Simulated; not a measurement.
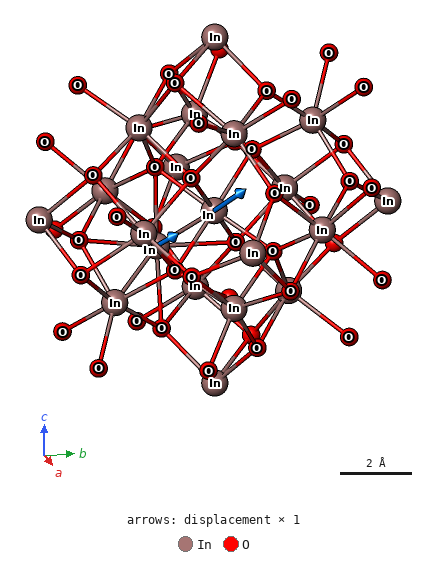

This is a relaxation of a defect cell of composition In₃₃O₄₈ (cell charge −1). The starting structure is drawn; blue arrows show the displacements, at their true length.

Style: ball-and-stick. Shown: the atoms within 5.8 Å of the atom that moves most (axes of the cell of the calculation (origin shifted)), slightly off an axis.

Theory: DFT, PBEsol, PAW, plane waves. (plane-wave cutoff 420 eV; k-point mesh 1 × 1 × 1; mesh shifted by (0.25, 0.25, 0.25); no spin polarisation; atoms relaxed in a fixed cell; force threshold 0.03 eV/Å; at most 80 steps)

Q: Atoms of which element are displaced furthest, and by how much?

A: Indium: up to 1.37 Å, against 0.26 Å for oxygen.

Q: What did the optimiser do to the structure, and how much energy did it gain?

A: Over 10 geometry steps the energy falls by 5.369 eV per cell of the calculation. Largest force component: 5.2 eV/Å at the start, 0.028 eV/Å at the end. The largest move is that of an In atom, 1.37 Å along [1 1 1]. Largest moves by element: In 1.37 Å, O 0.26 Å. The cell doesn't change. Some distances before and after: In–O 2.153 → 3.287 Å, In–O 2.205 → 3.287 Å, In–In 3.892 → 2.966 Å, In–In 3.840 → 2.966 Å. Among the angles between lasting bonds that change: In–O–In 126.6° → 86.0°, In–O–In 125.1° → 86.0°, In–In–O 120.8° → 82.0°. The run took 15 s on 1 × NVIDIA GB300 Max-Q with 8 threads of Arm Neoverse-V2, peak memory 2.1 GiB.

Limits of the set-up: the cell is charged, on a uniform background, and energies carry no finite-size correction.
